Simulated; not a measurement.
# The pair CH₂F₂···COS: a pair, distance and turn

A grid of calculations on the pair CH₂F₂···COS, to see where the energy is lowest and how it rises around there.

The runs use an electronic-structure code; RKS PBE-D4/def2-SVPD.

## (1) The starting structure

8 atoms, charge 0, spin multiplicity 1.

Atoms are counted from 1 here; the program's logs count them from 0.

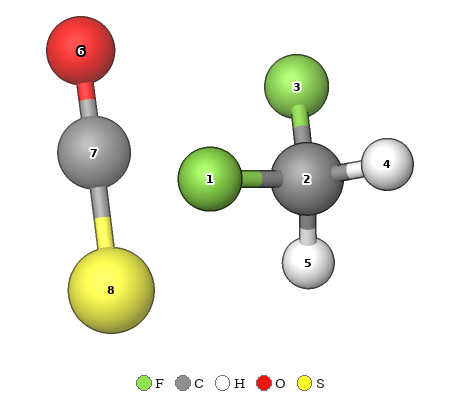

The starting geometry (fluorine green, carbon grey, hydrogen white, oxygen red, sulfur yellow); atoms are numbered from 1 in the order of the file.

Coordinates:

```tsv
atom	x (Å)	y (Å)	z (Å)
F1	1.20057	0.46831	-1.42213
C2	0.01033	-0.20943	-1.42164
F3	-0.91004	0.52258	-0.71375
H4	-0.34576	-0.30435	-2.46754
H5	0.15539	-1.18121	-0.90715
O6	-0.64757	1.38187	2.44864
C7	-0.10147	0.35397	2.32132
S8	0.63856	-1.03174	2.16225
```

This geometry comes from a loose relaxation at PBE in a small basis, which is not shown.

## (2) Geometry optimisation

The input, input.yaml:

```yaml
crystal:
  periodic: [false, false, false]
  atoms:
    - { symbol: F, position_ang: [1.20057, 0.468315, -1.422131] }
    - { symbol: C, position_ang: [0.010326, -0.209432, -1.421637] }
    - { symbol: F, position_ang: [-0.910043, 0.522582, -0.713746] }
    - { symbol: H, position_ang: [-0.345765, -0.30435, -2.467542] }
    - { symbol: H, position_ang: [0.155391, -1.18121, -0.907151] }
    - { symbol: O, position_ang: [-0.647574, 1.381867, 2.448637] }
    - { symbol: C, position_ang: [-0.101468, 0.353968, 2.321324] }
    - { symbol: S, position_ang: [0.638563, -1.03174, 2.162246] }
basis:
  gaussian: { orbitals: def2-SVPD }
hamiltonian:
  xc: pbe
  dispersion: d4
output:
  forces: true
relax:
  f_tol: 0.003
  max_steps: 120
```

Launch:

```bash
$ dft run input.yaml --threads 1 --pin off --max-ram 2560MiB --backend cpu --events-out ev --progress --plain --runs-dir out
```

The log of the run:

```text
Warning: RAYON_NUM_THREADS=1 ignored (pool sized by the plan → 1); use --threads N
The last accepted step is kept in <dir> (removed where the run ends without a failure and the disk answers)
Engine: dft, aarch64-unknown-linux-gnu
Functional definition: PBE
  parameter kappa = 0.804
  parameter beta = 0.06672455060314922
  exchange = pbe_x(kappa = kappa, mu = beta*pi^2/3)
  correlation = pbe_c(beta = beta)
1291 factors; their error is unknown
mean field evaluation 1: about -20392.0798 eV, gradient 5.8e1 eV
mean field evaluation 2: about -20342.4863 eV, gradient 1.5e2 eV
mean field evaluation 4: about -20398.1934 eV, gradient 1.7e1 eV
mean field evaluation 8: about -20398.8655 eV, gradient 2.3e-1 eV
mean field evaluation 16: about -20398.8059 eV, gradient 7.3e-4 eV
mean field -20398.80594501 eV, -749.6422916720 hartree, gradient 4.3e-5 eV, S^2 0.000000; 0 other end points of the search recorded, 0 dependent functions left out
the calculation of the forces begins
reference -20398.80600258 eV, -749.6422937875 hartree; 28, 28 occupied and 124, 124 virtual orbitals, 1291 factors
relax step   1: F+E_penalty+E_count = -20398.94015805 eV  Δ(F+E_penalty+E_count) = +0.000e0 eV  max|allowed force component| = 1.899e-2 eV/Å  Δτ_max = 0.0000 Å  (30 SCF iters, accepted)
these checks for a lower state are left out or cut short: starts, cluster_reference, orbital_swaps, neighbouring_geometries, increment
1291 factors; their error is unknown
mean field -20398.80592165 eV, -749.6422908134 hartree, gradient 1.8e-5 eV, S^2 0.000000; 0 other end points of the search recorded, 0 dependent functions left out
the calculation of the forces begins
reference -20398.80597921 eV, -749.6422929287 hartree; 28, 28 occupied and 124, 124 virtual orbitals, 1291 factors
relax step   2: F+E_penalty+E_count = -20398.94018781 eV  Δ(F+E_penalty+E_count) = -2.976e-5 eV  max|allowed force component| = 1.544e-2 eV/Å  Δτ_max = 0.0040 Å  (35 SCF iters, accepted)
these checks for a lower state are left out or cut short: starts, cluster_reference, orbital_swaps, neighbouring_geometries, increment
1291 factors; their error is unknown
mean field evaluation 32: about -20398.8057 eV, gradient 1.9e-5 eV
mean field -20398.80574184 eV, -749.6422842054 hartree, gradient 1.9e-5 eV, S^2 0.000000; 0 other end points of the search recorded, 0 dependent functions left out
the calculation of the forces begins
reference -20398.80579939 eV, -749.6422863203 hartree; 28, 28 occupied and 124, 124 virtual orbitals, 1291 factors
relax step   3: F+E_penalty+E_count = -20398.94032716 eV  Δ(F+E_penalty+E_count) = -1.394e-4 eV  max|allowed force component| = 1.789e-2 eV/Å  Δτ_max = 0.0346 Å  (33 SCF iters, accepted)
these checks for a lower state are left out or cut short: starts, cluster_reference, orbital_swaps, neighbouring_geometries, increment
1291 factors; their error is unknown
mean field -20398.80541578 eV, -749.6422722229 hartree, gradient 2.0e-5 eV, S^2 0.000000; 0 other end points of the search recorded, 0 dependent functions left out
the calculation of the forces begins
reference -20398.80547332 eV, -749.6422743377 hartree; 28, 28 occupied and 124, 124 virtual orbitals, 1291 factors
relax step   4: F+E_penalty+E_count = -20398.94043813 eV  Δ(F+E_penalty+E_count) = -1.110e-4 eV  max|allowed force component| = 4.563e-2 eV/Å  Δτ_max = 0.0564 Å  (32 SCF iters, accepted)
these checks for a lower state are left out or cut short: starts, cluster_reference, orbital_swaps, neighbouring_geometries, increment
1291 factors; their error is unknown
mean field -20398.80529798 eV, -749.6422678940 hartree, gradient 1.9e-5 eV, S^2 0.000000; 0 other end points of the search recorded, 0 dependent functions left out
the calculation of the forces begins
reference -20398.80535551 eV, -749.6422700081 hartree; 28, 28 occupied and 124, 124 virtual orbitals, 1291 factors
relax step   5: F+E_penalty+E_count = -20398.94056235 eV  Δ(F+E_penalty+E_count) = -1.242e-4 eV  max|allowed force component| = 3.840e-2 eV/Å  Δτ_max = 0.0183 Å  (33 SCF iters, accepted)
these checks for a lower state are left out or cut short: starts, cluster_reference, orbital_swaps, neighbouring_geometries, increment
1291 factors; their error is unknown
mean field -20398.79952062 eV, -749.6420555798 hartree, gradient 1.9e-5 eV, S^2 0.000000; 0 other end points of the search recorded, 0 dependent functions left out
the calculation of the forces begins
reference -20398.79957816 eV, -749.6420576944 hartree; 28, 28 occupied and 124, 124 virtual orbitals, 1291 factors
relax step   6: F+E_penalty+E_count = -20398.93552464 eV  Δ(F+E_penalty+E_count) = +5.038e-3 eV  max|allowed force component| = 5.372e-1 eV/Å  Δτ_max = 0.1669 Å  (39 SCF iters, rejected (line search))
these checks for a lower state are left out or cut short: starts, cluster_reference, orbital_swaps, neighbouring_geometries, increment
1291 factors; their error is unknown
mean field -20398.80550747 eV, -749.6422755926 hartree, gradient 1.9e-5 eV, S^2 0.000000; 0 other end points of the search recorded, 0 dependent functions left out
the calculation of the forces begins
reference -20398.80556502 eV, -749.6422777074 hartree; 28, 28 occupied and 124, 124 virtual orbitals, 1291 factors
relax step   7: F+E_penalty+E_count = -20398.94076586 eV  Δ(F+E_penalty+E_count) = -2.035e-4 eV  max|allowed force component| = 2.186e-2 eV/Å  Δτ_max = 0.0184 Å  (33 SCF iters, accepted)
these checks for a lower state are left out or cut short: starts, cluster_reference, orbital_swaps, neighbouring_geometries, increment
1291 factors; their error is unknown
mean field evaluation 64: about -20398.8640 eV, gradient 1.6e-1 eV
mean field -20398.80464475 eV, -749.6422438881 hartree, gradient 1.0e-5 eV, S^2 0.000000; 0 other end points of the search recorded, 0 dependent functions left out
the calculation of the forces begins
reference -20398.80470224 eV, -749.6422460010 hartree; 28, 28 occupied and 124, 124 virtual orbitals, 1291 factors
relax step   8: F+E_penalty+E_count = -20398.94114964 eV  Δ(F+E_penalty+E_count) = -3.838e-4 eV  max|allowed force component| = 8.075e-2 eV/Å  Δτ_max = 0.0815 Å  (32 SCF iters, accepted)
these checks for a lower state are left out or cut short: starts, cluster_reference, orbital_swaps, neighbouring_geometries, increment
1291 factors; their error is unknown
mean field -20398.80526164 eV, -749.6422665585 hartree, gradient 1.9e-5 eV, S^2 0.000000; 0 other end points of the search recorded, 0 dependent functions left out
the calculation of the forces begins
reference -20398.80531920 eV, -749.6422686738 hartree; 28, 28 occupied and 124, 124 virtual orbitals, 1291 factors
relax step   9: F+E_penalty+E_count = -20398.94121503 eV  Δ(F+E_penalty+E_count) = -6.539e-5 eV  max|allowed force component| = 1.421e-1 eV/Å  Δτ_max = 0.0447 Å  (32 SCF iters, accepted)
these checks for a lower state are left out or cut short: starts, cluster_reference, orbital_swaps, neighbouring_geometries, increment
1291 factors; their error is unknown
mean field -20398.80489398 eV, -749.6422530473 hartree, gradient 2.0e-5 eV, S^2 0.000000; 0 other end points of the search recorded, 0 dependent functions left out
the calculation of the forces begins
reference -20398.80495145 eV, -749.6422551593 hartree; 28, 28 occupied and 124, 124 virtual orbitals, 1291 factors
relax step  10: F+E_penalty+E_count = -20398.94175392 eV  Δ(F+E_penalty+E_count) = -5.389e-4 eV  max|allowed force component| = 1.041e-1 eV/Å  Δτ_max = 0.0189 Å  (33 SCF iters, accepted)
these checks for a lower state are left out or cut short: starts, cluster_reference, orbital_swaps, neighbouring_geometries, increment
1291 factors; their error is unknown
mean field -20398.80495071 eV, -749.6422551318 hartree, gradient 1.8e-5 eV, S^2 0.000000; 0 other end points of the search recorded, 0 dependent functions left out
the calculation of the forces begins
reference -20398.80500809 eV, -749.6422572406 hartree; 28, 28 occupied and 124, 124 virtual orbitals, 1291 factors
relax step  11: F+E_penalty+E_count = -20398.94239620 eV  Δ(F+E_penalty+E_count) = -6.423e-4 eV  max|allowed force component| = 3.991e-2 eV/Å  Δτ_max = 0.0467 Å  (32 SCF iters, accepted)
these checks for a lower state are left out or cut short: starts, cluster_reference, orbital_swaps, neighbouring_geometries, increment
1291 factors; their error is unknown
mean field evaluation 96: about -20398.7971 eV, gradient 5.8e-4 eV
mean field -20398.79710158 eV, -749.6419666820 hartree, gradient 2.0e-5 eV, S^2 0.000000; 0 other end points of the search recorded, 0 dependent functions left out
the calculation of the forces begins
reference -20398.79715849 eV, -749.6419687732 hartree; 28, 28 occupied and 124, 124 virtual orbitals, 1291 factors
relax step  12: F+E_penalty+E_count = -20398.93707262 eV  Δ(F+E_penalty+E_count) = +5.324e-3 eV  max|allowed force component| = 4.326e-1 eV/Å  Δτ_max = 0.1930 Å  (39 SCF iters, rejected (line search))
these checks for a lower state are left out or cut short: starts, cluster_reference, orbital_swaps, neighbouring_geometries, increment
1291 factors; their error is unknown
mean field -20398.80495175 eV, -749.6422551703 hartree, gradient 7.1e-5 eV, S^2 0.000000; 0 other end points of the search recorded, 0 dependent functions left out
the calculation of the forces begins
reference -20398.80500913 eV, -749.6422572790 hartree; 28, 28 occupied and 124, 124 virtual orbitals, 1291 factors
relax step  13: F+E_penalty+E_count = -20398.94239100 eV  Δ(F+E_penalty+E_count) = +5.197e-6 eV  max|allowed force component| = 3.627e-2 eV/Å  Δτ_max = 0.0005 Å  (22 SCF iters, rejected (line search))
these checks for a lower state are left out or cut short: starts, cluster_reference, orbital_swaps, neighbouring_geometries, increment
1291 factors; their error is unknown
mean field -20398.80496143 eV, -749.6422555260 hartree, gradient 2.8e-5 eV, S^2 0.000000; 0 other end points of the search recorded, 0 dependent functions left out
the calculation of the forces begins
reference -20398.80501881 eV, -749.6422576346 hartree; 28, 28 occupied and 124, 124 virtual orbitals, 1291 factors
relax step  14: F+E_penalty+E_count = -20398.94241181 eV  Δ(F+E_penalty+E_count) = -1.561e-5 eV  max|allowed force component| = 1.660e-2 eV/Å  Δτ_max = 0.0003 Å  (22 SCF iters, accepted)
these checks for a lower state are left out or cut short: starts, cluster_reference, orbital_swaps, neighbouring_geometries, increment
1291 factors; their error is unknown
mean field -20398.80520292 eV, -749.6422644005 hartree, gradient 1.9e-5 eV, S^2 0.000000; 0 other end points of the search recorded, 0 dependent functions left out
the calculation of the forces begins
reference -20398.80526031 eV, -749.6422665096 hartree; 28, 28 occupied and 124, 124 virtual orbitals, 1291 factors
relax step  15: F+E_penalty+E_count = -20398.94250177 eV  Δ(F+E_penalty+E_count) = -8.996e-5 eV  max|allowed force component| = 2.165e-2 eV/Å  Δτ_max = 0.0125 Å  (34 SCF iters, accepted)
these checks for a lower state are left out or cut short: starts, cluster_reference, orbital_swaps, neighbouring_geometries, increment
1291 factors; their error is unknown
mean field -20398.80483868 eV, -749.6422510151 hartree, gradient 2.0e-5 eV, S^2 0.000000; 0 other end points of the search recorded, 0 dependent functions left out
the calculation of the forces begins
reference -20398.80489585 eV, -749.6422531161 hartree; 28, 28 occupied and 124, 124 virtual orbitals, 1291 factors
relax step  16: F+E_penalty+E_count = -20398.94300404 eV  Δ(F+E_penalty+E_count) = -5.023e-4 eV  max|allowed force component| = 1.037e-1 eV/Å  Δτ_max = 0.1158 Å  (32 SCF iters, accepted)
these checks for a lower state are left out or cut short: starts, cluster_reference, orbital_swaps, neighbouring_geometries, increment
1291 factors; their error is unknown
mean field -20398.80500111 eV, -749.6422569841 hartree, gradient 1.9e-5 eV, S^2 0.000000; 0 other end points of the search recorded, 0 dependent functions left out
the calculation of the forces begins
reference -20398.80505821 eV, -749.6422590825 hartree; 28, 28 occupied and 124, 124 virtual orbitals, 1291 factors
relax step  17: F+E_penalty+E_count = -20398.94368072 eV  Δ(F+E_penalty+E_count) = -6.767e-4 eV  max|allowed force component| = 4.505e-2 eV/Å  Δτ_max = 0.0219 Å  (33 SCF iters, accepted)
these checks for a lower state are left out or cut short: starts, cluster_reference, orbital_swaps, neighbouring_geometries, increment
1291 factors; their error is unknown
mean field evaluation 128: about -20398.7667 eV, gradient 8.3e0 eV
mean field -20398.80449464 eV, -749.6422383717 hartree, gradient 7.9e-6 eV, S^2 0.000000; 0 other end points of the search recorded, 0 dependent functions left out
the calculation of the forces begins
reference -20398.80455154 eV, -749.6422404629 hartree; 28, 28 occupied and 124, 124 virtual orbitals, 1291 factors
relax step  18: F+E_penalty+E_count = -20398.94422228 eV  Δ(F+E_penalty+E_count) = -5.416e-4 eV  max|allowed force component| = 5.562e-2 eV/Å  Δτ_max = 0.0715 Å  (33 SCF iters, accepted)
these checks for a lower state are left out or cut short: starts, cluster_reference, orbital_swaps, neighbouring_geometries, increment
1291 factors; their error is unknown
mean field -20398.80462332 eV, -749.6422431006 hartree, gradient 2.3e-5 eV, S^2 0.000000; 0 other end points of the search recorded, 0 dependent functions left out
the calculation of the forces begins
reference -20398.80468012 eV, -749.6422451879 hartree; 28, 28 occupied and 124, 124 virtual orbitals, 1291 factors
relax step  19: F+E_penalty+E_count = -20398.94447129 eV  Δ(F+E_penalty+E_count) = -2.490e-4 eV  max|allowed force component| = 7.900e-2 eV/Å  Δτ_max = 0.0463 Å  (32 SCF iters, accepted)
these checks for a lower state are left out or cut short: starts, cluster_reference, orbital_swaps, neighbouring_geometries, increment
1291 factors; their error is unknown
mean field -20398.80462619 eV, -749.6422432061 hartree, gradient 2.1e-5 eV, S^2 0.000000; 0 other end points of the search recorded, 0 dependent functions left out
the calculation of the forces begins
reference -20398.80468295 eV, -749.6422452921 hartree; 28, 28 occupied and 124, 124 virtual orbitals, 1291 factors
relax step  20: F+E_penalty+E_count = -20398.94458937 eV  Δ(F+E_penalty+E_count) = -1.181e-4 eV  max|allowed force component| = 2.900e-2 eV/Å  Δτ_max = 0.0123 Å  (33 SCF iters, accepted)
these checks for a lower state are left out or cut short: starts, cluster_reference, orbital_swaps, neighbouring_geometries, increment
1291 factors; their error is unknown
mean field -20398.80519004 eV, -749.6422639272 hartree, gradient 2.2e-5 eV, S^2 0.000000; 0 other end points of the search recorded, 0 dependent functions left out
the calculation of the forces begins
reference -20398.80524684 eV, -749.6422660145 hartree; 28, 28 occupied and 124, 124 virtual orbitals, 1291 factors
relax step  21: F+E_penalty+E_count = -20398.94460384 eV  Δ(F+E_penalty+E_count) = -1.447e-5 eV  max|allowed force component| = 1.156e-2 eV/Å  Δτ_max = 0.0128 Å  (34 SCF iters, accepted)
these checks for a lower state are left out or cut short: starts, cluster_reference, orbital_swaps, neighbouring_geometries, increment
1291 factors; their error is unknown
mean field evaluation 160: about -20398.8049 eV, gradient 5.9e-4 eV
mean field -20398.80485505 eV, -749.6422516164 hartree, gradient 2.1e-5 eV, S^2 0.000000; 0 other end points of the search recorded, 0 dependent functions left out
the calculation of the forces begins
reference -20398.80491181 eV, -749.6422537024 hartree; 28, 28 occupied and 124, 124 virtual orbitals, 1291 factors
relax step  22: F+E_penalty+E_count = -20398.94462207 eV  Δ(F+E_penalty+E_count) = -1.823e-5 eV  max|allowed force component| = 5.585e-3 eV/Å  Δτ_max = 0.0074 Å  (34 SCF iters, accepted)
these checks for a lower state are left out or cut short: starts, cluster_reference, orbital_swaps, neighbouring_geometries, increment
1291 factors; their error is unknown
mean field -20398.80484315 eV, -749.6422511794 hartree, gradient 2.1e-5 eV, S^2 0.000000; 0 other end points of the search recorded, 0 dependent functions left out
the calculation of the forces begins
reference -20398.80489991 eV, -749.6422532653 hartree; 28, 28 occupied and 124, 124 virtual orbitals, 1291 factors
relax step  23: F+E_penalty+E_count = -20398.94462393 eV  Δ(F+E_penalty+E_count) = -1.860e-6 eV  max|allowed force component| = 4.183e-3 eV/Å  Δτ_max = 0.0023 Å  (35 SCF iters, accepted)
these checks for a lower state are left out or cut short: starts, cluster_reference, orbital_swaps, neighbouring_geometries, increment
1291 factors; their error is unknown
mean field -20398.80486031 eV, -749.6422518098 hartree, gradient 2.1e-5 eV, S^2 0.000000; 0 other end points of the search recorded, 0 dependent functions left out
the calculation of the forces begins
reference -20398.80491707 eV, -749.6422538958 hartree; 28, 28 occupied and 124, 124 virtual orbitals, 1291 factors
relax step  24: F+E_penalty+E_count = -20398.94462498 eV  Δ(F+E_penalty+E_count) = -1.056e-6 eV  max|allowed force component| = 2.244e-3 eV/Å  Δτ_max = 0.0018 Å  (35 SCF iters, accepted)
1291 factors; their error is unknown
mean field evaluation 192: about -20398.8049 eV, gradient 7.5e-3 eV
mean field -20398.80486031 eV, -749.6422518098 hartree, gradient 2.2e-5 eV, S^2 0.000000; 1 other end points of the search recorded, 0 dependent functions left out
the calculation of the forces begins
reference -20398.80491707 eV, -749.6422538958 hartree; 28, 28 occupied and 124, 124 virtual orbitals, 1291 factors
Total energy: -20398.94468175 eV, -749.6473901529 hartree
Atom 0 at     0.920607     0.683399    -0.961456 Å, force    -0.000362    -0.000279    -0.000278 eV/Å
Atom 1 at    -0.032940    -0.212480    -1.371671 Å, force     0.000220     0.000360    -0.000146 eV/Å
Atom 2 at    -1.237919     0.152226    -0.828448 Å, force     0.000250    -0.000095    -0.000064 eV/Å
Atom 3 at    -0.113532    -0.161604    -2.476227 Å, force     0.000049     0.000119     0.000288 eV/Å
Atom 4 at     0.237916    -1.216705    -0.987149 Å, force    -0.000156    -0.000053     0.000155 eV/Å
Atom 5 at    -0.235709     1.521017     2.202096 Å, force    -0.000650    -0.000788    -0.001311 eV/Å
Atom 6 at     0.042544     0.383723     2.202831 Å, force     0.001004     0.001553     0.002244 eV/Å
Atom 7 at     0.419034    -1.149576     2.220024 Å, force    -0.000356    -0.000817    -0.000887 eV/Å
Dipole moment:     0.087563    -0.417064    -0.241235 e Å
```

Wall time 3.9 min (1 thread of Arm Neoverse N1, shared host); peak memory 0.18 GiB.

Step by step: (the energy doesn't fall at every step)

```tsv
step	energy from step 1 (eV)	largest force component (eV/Å)
1	0.0000	0.0190
2	0.0000	0.0154
3	-0.0002	0.0179
4	-0.0003	0.0456
5	-0.0004	0.0384
6	0.0046	0.5372
7	-0.0006	0.0219
8	-0.0010	0.0808
9	-0.0011	0.1421
10	-0.0016	0.1041
11	-0.0022	0.0399
12	0.0031	0.4326
13	-0.0022	0.0363
14	-0.0023	0.0166
15	-0.0023	0.0216
16	-0.0028	0.1037
17	-0.0035	0.0450
18	-0.0041	0.0556
19	-0.0043	0.0790
20	-0.0044	0.0290
21	-0.0044	0.0116
22	-0.0045	0.0056
23	-0.0045	0.0042
24	-0.0045	0.0022
```

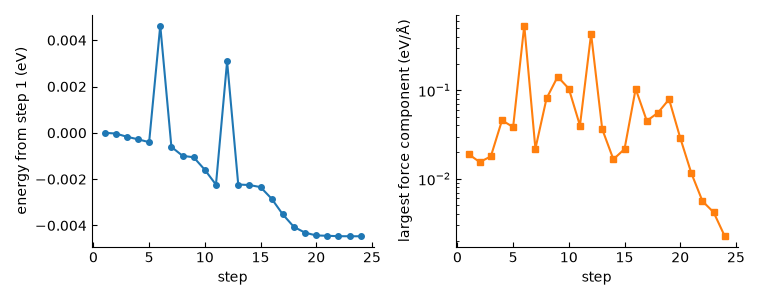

Energy and largest force along the relaxation.

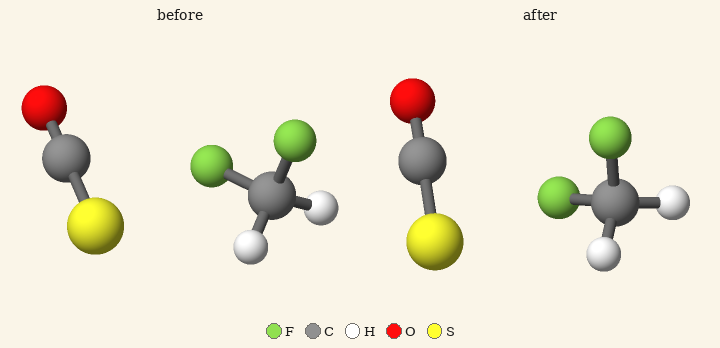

The geometry before (left) and after (right).

Close pairs (by a distance rule), those that changed most:

```tsv
bond	before (Å)	after (Å)	change (Å)
F1–C2	1.370	1.371	+0.001
C2–F3	1.373	1.371	-0.001
C2–H4	1.109	1.109	-0.000
C2–H5	1.109	1.109	-0.000
O6–C7	1.171	1.171	-0.000
C7–S8	1.579	1.579	-0.000
```

(Continued in part 2 of 2.)
